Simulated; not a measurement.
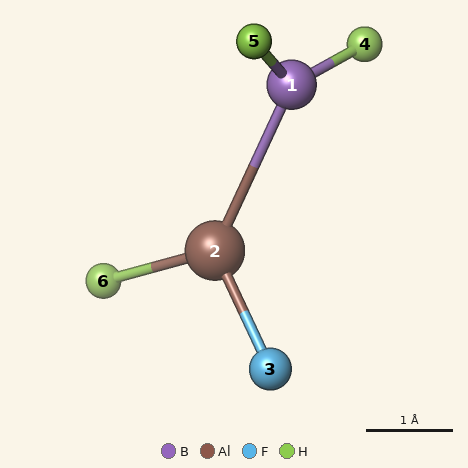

Source: calculation with the program.

Orthographic view. Atoms fade into the background with distance from the viewer. Geometry: atoms displaced at random (about 0.06 Å) from a stationary point of PBE0-D4.

Write a Z-matrix (Å, degrees) in the order of the atom numbers, with these reference atoms: 2 to 1; 3 to 2, 1; 4 to 1, 2, 3; 5 to 1, 4, 2; 6 to 2, 3, 1.

```
B  
Al   1   2.217
F    2   1.651   1   117.9
H    1   1.233   2   116.3   3    95.5
H    1   1.113   4   126.1   2  -172.6
H    2   1.658   3   110.5   1  -177.5
```

Time and hardware: the PBE-D4/def2-TZVPP run behind this (6 atoms in its input) took 1.2 s of wall time on 2 threads (processor not recorded). The program was a development build.
